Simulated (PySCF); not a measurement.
**NMR shielding calculation, with input and output: Si₂₈H₃₄**

Si₂₈H₃₄, computed with GIAO KT3/pcSseg-1 NMR shielding, non-relativistic, gas phase (PySCF 2.14.0).

The geometry comes from this level: GFN2-xTB. Figures and captions count atoms from 1; the log counts them from 0 in places.

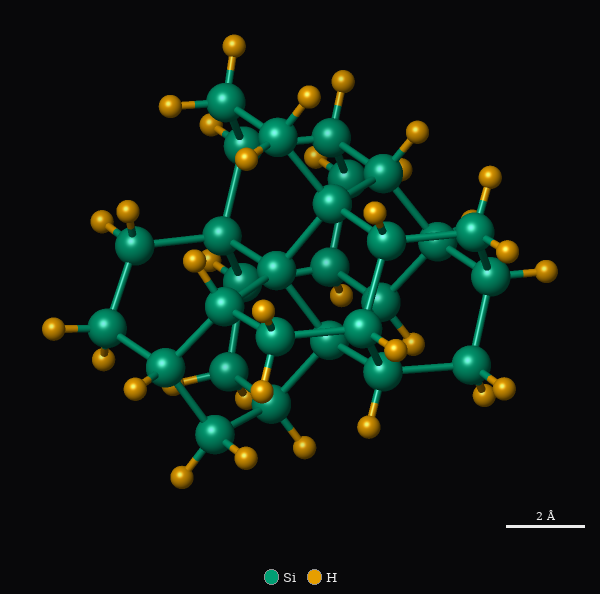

The structure (ball-and-stick view, seen at a tilt).

## Input
```
{"job": {"kind": "nmr", "xc": "KT3", "basis": "pcSseg-1", "pop": false}, "charge": 0, "multiplicity": 1}
Si    -3.054058    -0.116368    -3.996810
Si    -3.050749    -0.053744     2.458338
Si    -3.025927    -0.067631     0.100750
Si    -3.020459     2.081353    -0.848914
Si    -3.052823     2.087159    -3.209467
Si    -3.047015     2.118543     3.304117
Si     0.824490    -0.150322    -3.891582
Si     2.651898    -1.329155    -0.795457
Si     2.731725    -1.227787    -3.115901
Si    -1.180338    -1.282130    -0.774298
Si    -1.157592    -1.181674    -3.148002
Si     0.856527    -4.606213    -0.623065
Si     0.799831    -0.194954     2.473868
Si     0.788115    -0.151263     0.048565
Si     2.709327    -1.311710     3.220789
Si     3.093259    -3.432788     2.388391
Si     2.775321    -3.497333     0.084563
Si    -1.188285    -1.300522     3.163833
Si    -1.369450    -3.477637     2.361980
Si    -1.076358    -3.498976     0.048959
Si    -1.150702     3.197628    -3.994042
Si     0.808038     2.119734    -0.783792
Si     0.728448     2.085760    -3.164355
Si     2.757573     3.148579     2.415095
Si     2.717872     3.144593     0.096695
Si    -1.137308     3.157536     2.463501
Si    -1.151606     3.136261     0.104560
Si     0.833792     2.079616     3.183747
H     -3.102079    -0.162959    -5.466780
H     -4.279903    -0.829493    -3.611427
H     -4.274184    -0.743520     2.919126
H     -4.247372    -0.749279    -0.372264
H     -4.227000     2.794492    -0.379307
H     -4.262354     2.777909    -3.705667
H     -4.268837     2.860812     2.960600
H     -3.065685     2.127268     4.773989
H      0.802659    -0.144204    -5.369582
H      3.794115    -0.550715    -0.258409
H      3.959719    -0.603338    -3.626537
H      2.792190    -2.604645    -3.632242
H     -1.122597    -2.583675    -3.614928
H      0.869347    -4.664030    -2.094069
H      0.872655    -6.018527    -0.217196
H      3.826635    -0.442691     2.804180
H      2.753515    -1.253844     4.689506
H      4.403956    -3.972533     2.778636
H      2.138796    -4.352746     3.031308
H      3.947558    -4.176225    -0.509783
H     -1.174621    -1.298293     4.640842
H     -2.670126    -4.049600     2.733088
H     -0.405552    -4.379728     3.011356
H     -2.246257    -4.191160    -0.531639
H     -1.156837     4.616551    -3.613406
H     -1.129625     3.255131    -5.463658
H      1.951473     2.768815    -3.635064
H      2.859385     4.517170     2.945999
H      3.965787     2.491168     2.933044
H      2.846366     4.505056    -0.445194
H      3.885164     2.440631    -0.455014
H     -1.090524     4.560381     2.927817
H     -1.160218     4.533046    -0.374691
H      0.815074     2.068928     4.661940
```

The first line tells a small driver script what to run in PySCF; the rest is the geometry in Å.

Hardware: 4 CPU threads, shared host.

Command:
```bash
OMP_NUM_THREADS=4 python <driver script> task.json out
```

## What the program printed
```
start: PBE on a coarse grid of 62429 points
cycle   1  E = -8122.0014422623  dE =  1.727e+00  |g| = 4.239e-01  |ddm| = 8.489e+00
cycle   2  E = -8122.0161377283  dE = -1.470e-02  |g| = 3.283e-01  |ddm| = 1.113e+00
cycle   3  E = -8122.0132626738  dE =  2.875e-03  |g| = 3.065e-01  |ddm| = 1.393e+00
cycle   4  E = -8122.0475165616  dE = -3.425e-02  |g| = 4.846e-02  |ddm| = 8.504e-01
cycle   5  E = -8122.0483577990  dE = -8.412e-04  |g| = 1.650e-02  |ddm| = 1.431e-01
cycle   6  E = -8122.0484293202  dE = -7.152e-05  |g| = 7.876e-03  |ddm| = 5.102e-02
final grid: 460150 points
cycle   7  E = -8191.3970946991  dE = -1.507e-01  |g| = 6.367e-01  |ddm| = 1.914e+00
cycle   8  E = -8191.4125777748  dE = -1.548e-02  |g| = 2.984e-01  |ddm| = 8.933e-01
cycle   9  E = -8191.4174562033  dE = -4.878e-03  |g| = 5.796e-02  |ddm| = 3.774e-01
cycle  10  E = -8191.4187485190  dE = -1.292e-03  |g| = 1.370e-02  |ddm| = 1.651e-01
cycle  11  E = -8191.4188111342  dE = -6.262e-05  |g| = 4.573e-03  |ddm| = 4.366e-02
cycle  12  E = -8191.4188240266  dE = -1.289e-05  |g| = 1.612e-03  |ddm| = 1.406e-02
cycle  13  E = -8191.4188283545  dE = -4.328e-06  |g| = 7.081e-04  |ddm| = 5.521e-03
cycle  14  E = -8191.4188232340  dE =  5.120e-06  |g| = 3.206e-04  |ddm| = 2.561e-03
cycle  15  E = -8191.4188253502  dE = -2.116e-06  |g| = 6.515e-05  |ddm| = 8.892e-04
converged SCF energy = -8191.4188253502

GIAO shielding tensors (ppm)
atom      isotropic    diamagn.    paramagn.     s11        s22        s33       span
  0 Si     472.143     882.612    -410.469    443.053    484.568    488.808     45.755
  1 Si     480.056     882.795    -402.738    465.281    481.638    493.251     27.970
  2 Si     479.188     881.107    -401.919    468.406    479.844    489.313     20.908
  3 Si     482.391     882.633    -400.241    453.281    474.579    519.315     66.033
  4 Si     483.815     883.738    -399.923    467.896    489.516    494.033     26.137
  5 Si     474.383     882.949    -408.567    437.845    485.341    499.963     62.117
  6 Si     492.960     882.235    -389.275    481.401    497.502    499.975     18.574
  7 Si     489.571     883.706    -394.135    484.099    489.199    495.414     11.315
  8 Si     472.077     883.832    -411.755    448.323    479.890    488.017     39.695
  9 Si     488.885     879.341    -390.457    471.657    487.167    507.829     36.172
 10 Si     474.428     882.619    -408.191    468.459    470.423    484.401     15.942
 11 Si     474.590     883.279    -408.689    450.773    478.683    494.315     43.542
 12 Si     477.256     881.356    -404.100    464.180    480.280    487.306     23.126
 13 Si     486.768     877.831    -391.064    473.982    484.866    501.455     27.472
 14 Si     477.830     883.258    -405.428    467.472    474.042    491.975     24.503
 15 Si     472.856     883.874    -411.018    452.767    473.688    492.113     39.346
 16 Si     482.856     884.508    -401.652    463.966    481.672    502.930     38.964
 17 Si     484.247     881.663    -397.415    463.937    489.942    498.863     34.926
 18 Si     468.753     883.740    -414.987    443.494    477.945    484.818     41.324
 19 Si     474.746     883.290    -408.544    461.544    472.801    489.894     28.350
 20 Si     472.241     882.705    -410.464    443.773    485.171    487.780     44.007
 21 Si     488.886     880.385    -391.498    480.355    487.687    498.617     18.262
 22 Si     473.905     882.754    -408.848    461.880    476.111    483.725     21.844
 23 Si     477.050     883.807    -406.757    452.159    483.863    495.127     42.968
 24 Si     472.184     883.950    -411.766    449.838    466.321    500.393     50.555
 25 Si     478.091     883.091    -405.001    466.871    482.226    485.175     18.304
 26 Si     481.286     881.674    -400.388    467.843    476.856    499.159     31.317
 27 Si     479.926     882.073    -402.147    457.114    485.546    497.118     40.004
 28 H       28.021      30.830      -2.809     24.252     24.384     35.426     11.174
 29 H       27.823      30.924      -3.102     23.712     25.868     33.888     10.177
 30 H       27.783      31.556      -3.772     23.287     24.554     35.508     12.221
 31 H       27.594      32.820      -5.226     23.397     25.410     33.975     10.579
 32 H       27.668      33.027      -5.359     22.085     26.058     34.862     12.778
 33 H       27.854      30.691      -2.837     23.256     23.890     36.416     13.160
 34 H       27.887      31.089      -3.202     23.545     25.446     34.670     11.124
 35 H       28.064      30.984      -2.920     24.138     24.989     35.065     10.928
 36 H       28.235      32.101      -3.866     23.480     25.332     35.892     12.412
 37 H       27.589      33.096      -5.507     24.797     25.786     32.185      7.389
 38 H       27.950      30.441      -2.491     24.067     24.662     35.120     11.053
 39 H       28.040      31.104      -3.064     23.900     26.330     33.890      9.990
 40 H       27.783      31.909      -4.125     23.147     26.339     33.863     10.716
 41 H       27.827      31.703      -3.876     23.986     26.950     32.546      8.560
 42 H       28.151      30.347      -2.196     23.833     24.515     36.106     12.273
 43 H       27.800      31.870      -4.070     23.810     27.475     32.116      8.306
 44 H       28.256      30.713      -2.457     23.492     25.960     35.316     11.825
 45 H       27.945      29.409      -1.464     23.230     24.546     36.060     12.830
 46 H       27.988      31.296      -3.309     24.152     27.377     32.434      8.282
 47 H       28.018      31.180      -3.163     23.342     24.833     35.879     12.537
 48 H       28.144      32.354      -4.211     24.377     25.072     34.982     10.606
 49 H       27.945      30.814      -2.869     23.800     24.826     35.208     11.408
 50 H       27.879      31.789      -3.910     23.713     26.536     33.389      9.675
 51 H       27.837      31.328      -3.492     23.778     25.053     34.678     10.900
 52 H       27.858      30.986      -3.129     23.639     25.788     34.146     10.506
 53 H       28.060      30.758      -2.698     24.204     24.523     35.451     11.247
 54 H       27.920      31.637      -3.716     23.792     25.277     34.691     10.899
 55 H       28.071      29.939      -1.868     24.042     24.455     35.716     11.675
 56 H       27.829      30.344      -2.515     23.487     26.324     33.677     10.191
 57 H       28.101      30.814      -2.713     23.202     25.889     35.212     12.010
 58 H       27.867      31.158      -3.291     23.897     27.029     32.676      8.779
 59 H       27.743      31.682      -3.939     23.404     24.228     35.596     12.192
 60 H       27.658      33.369      -5.710     23.140     25.551     34.285     11.145
 61 H       28.093      32.291      -4.198     24.590     24.871     34.817     10.227
```

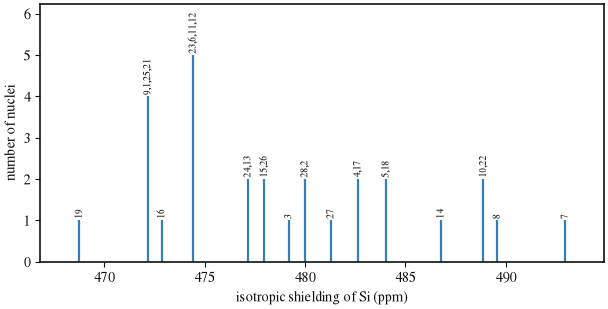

Isotropic shieldings of the silicon nuclei in this fixed geometry, labelled by atom number; shielding grows to the right, so chemical shift grows to the left. The least shielded is Si19 (468.8 ppm), the most shielded Si7 (493.0 ppm).

## Key numbers

- outcome: converged
- total energy: −8191.418825 hartree
- HOMO: −6.06 eV
- LUMO: −2.44 eV
- dipole moment: 0.11 D
- isotropic shielding, Si: 468.8 to 493.0 ppm
- isotropic shielding, H: 27.6 to 28.3 ppm
- wall time: 58 s (CPU time 3.3 min)
- peak memory: 2.4 GiB

Hardware: 4 threads of Arm Neoverse V1. The machine was shared with other jobs.
